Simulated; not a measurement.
## Single-point calculation, with input and output: Si

Si (R-3m, 2 atoms in the cell), computed with DFT, PBE, plane waves, PAW, no spin polarisation.

The structure was built on a prototype by a generator; it need not be a known phase. The run did not end well. Figures and captions count atoms from 1; the log counts them from 0 in places.

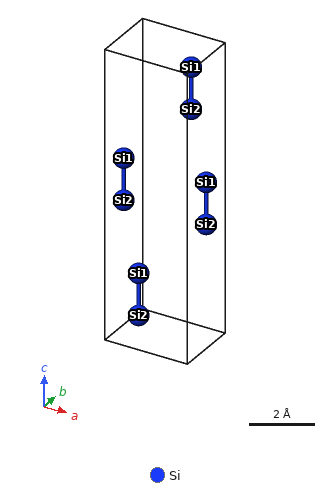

*The structure as given in the input (ball-and-stick view of the cell 3 times as large as that of the calculation, set on its symmetry axes, seen slightly off an axis; atoms are numbered from 1 in the order of the input).*

Near neighbours in the crystal (not all of them lie inside the picture): Si has 1 Si at 1.36 Å.

**What the run reported**

```csv
quantity,value
outcome,not converged
space group (tolerance 0.01 Å),R-3m (166)
hardware,"1 thread of Arm Neoverse V1, 24 GiB of memory available, shared host"
wall time,2.6 s
peak memory,0.35 GiB
```

**What went wrong**

A setting was made wrong on purpose: too few SCF iterations. The cap is below what the field needs. The run did not converge: “did not converge after 2 iterations: dr2 = 1.32e0 (threshold 1.00e-7), under the density mixer `msr1`, which `scf.mixing.algorithm: auto` chose by the deck's other keys (type `scf.mixing.algorithm: msr1` to keep it) …” Its last values are not results.

**Input file**
```yaml
crystal:
  lattice:
    - [0.0, 2.7144176166, 2.7144176166]
    - [2.7144176166, 0.0, 2.7144176166]
    - [2.7144176166, 2.7144176166, 0.0]
  atoms:
    - { symbol: Si, position: [-0.2825, -0.0725, -0.0725] }
    - { symbol: Si, position: [0.2825, 0.0725, 0.0725] }
kpoints:
  mp_grid: { grid: [10, 10, 10] }
scf:
  occupations: { method: fermi_dirac, width: 0.05 }
  max_iter: 2
hamiltonian:
  xc: pbe
  pseudopotentials: { kind: paw, level: accurate }
output:
  forces: true
  stress: true
  eigenvalues: true
```

Run as:
```bash
dft run input.yaml --threads 1 --pin off --max-ram 2048MiB --backend cpu --events-out ev --progress --plain --runs-dir out
```

**Output**
```
Engine: dft, aarch64-unknown-linux-gnu
Pseudopotentials: kind: paw, level: accurate
Pseudopotential: Si, paw, valence charge 4, recommended cutoff 420 eV (normal), Si.paw#accurate
Functional definition: PBE
  parameter kappa = 0.804
  parameter beta = 0.06672455060314922
  exchange = pbe_x(kappa = kappa, mu = beta*pi^2/3)
  correlation = pbe_c(beta = beta)
Crystal: 2 atoms, lattice volume = 40.000 Å³
Basis set: ecut = 420 eV, 749 PW (Γ), exchange–correlation on 54×54×54 points (8 copies of the dense FFT grid, shifted against one another)
Bands: 8, of which v1, the nominal top of the filled ones, is band 4 counted from 1 (3 counted from 0)
Symmetry: 12 space group operations
Space group: R-3m (ITA 166), of the structure as read, at distance tolerance 3.4e-5 Å
k-points: 116 of 1000
Non-local potential: Si, projectors of the file, l = 0: 3, l = 1: 3, l = 2: 2, l = 3: 1, l = 4: 1
PAW form: soft (Blöchl's): semilocal exchange-correlation on the pseudo side does not see the compensation charge
PAW one-centre angular grid: Si, 194 points (default); XC on 64 Gauss nodes
Initial density: superposition of atomic densities (chi_scale 0.1, normalization cell)
Initial wavefunctions: pseudopotential atomic-orbital guess
Functional: x = pbe(κ = 0.804, μ = 0.2195149727645171), c = pbe(β = 0.06672455060314922)
SCF iter   1: F=—  HF=-1254.965503 eV  |F-HF|=—  |Δ(HF+E_count)|=         —  Δρ=1.13e-1  dr2=6.61e0  ethr=3.10e-3  ⟨swp⟩=4.1  Hψ=14865  notcnv=0
preconditioner: auto → none  [metal: Δε(μ)=0.054 eV  Ē_g=10.084 eV  σ=0.050 eV  W_gap=0.26  n_scr=8 (ndim 8)  ℏωp=16.6 eV  f_vac=0.000  D(μ)=0.35/eV (n_scr^D=0)  sad-step TF]
SCF iter   2: F=—  HF=-1253.145195 eV  |F-HF|=—  |Δ(HF+E_count)|=    1.82e0  Δρ=4.76e-2  dr2=1.32e0  ethr=3.10e-3  ⟨swp⟩=4.9  Hψ=8297  notcnv=0
Error: did not converge after 2 iterations: dr2 = 1.32e0 (threshold 1.00e-7), under the density mixer `msr1`, which `scf.mixing.algorithm: auto` chose by the deck's other keys (type `scf.mixing.algorithm: msr1` to keep it); raise `scf.max_iter`, which need not help a stalled SCF, or adjust the mixing (`scf.mixing`) or, under a smearing, its width (`scf.occupations.width`, in either direction: another width is another result); this SCF holds its density and magnetisation to the symmetry operations that it keeps, and cannot end on a state that breaks one of them: if the state sought breaks one, re-run with `crystal.symmetry.detect: false`, without `crystal.symmetry.time_reversal: true`, on a non-collinear deck whose state breaks time reversal, with `crystal.symmetry.time_reversal: false` beside it (there exact exchange or a DFT+U term alone can polarise the run; a magnetic state wants starting moments), where the deck allows it (that run may end on another state, and need not converge either); this run sums exchange and correlation on more points than the dense box has (`basis.xc_grid`), where a deck that converges on the dense box may not converge: try another level (where the key is left out runs that use forces, runs that use the stress, dielectric runs by a finite field, finite-displacement phonons, runs of phonons.displacement_patterns under a GGA or a meta-GGA, phonons by method: dfpt, dielectric runs by the response, runs on support functions, runs on PAW files under a meta-GGA or a hybrid on one, runs at kind: all_electron or under a hybrid on a GGA, runs under a text's formulas of a gradient, and runs on PAW files that evaluate rPW86 or Becke's exchange or LYP's correlation can take a finer level, which can go by the root key accuracy; a number is taken as typed), or, where it is served, `1`, the dense box, on which forces and the stress change with where the atoms sit on the grid; a lower level also moves a field's Born charges, by the response (dielectric, § Limitations, in the input reference) or by a finite field; under a meta-GGA, try another mixer (`scf.mixing.algorithm: anderson` or `broyden`); mind that the stability of the state on which such a run converges can go unchecked at the default of `scf.lower_state_search`; see `basis.xc_grid`, Limitations — the other mixer that `auto` picks from is left to try (`scf.mixing.algorithm: broyden`); it can need more iterations, either can converge an SCF that the other leaves open, and the two can end on different states; the input reference at `scf.mixing.algorithm` says more, and from which start to try it
```
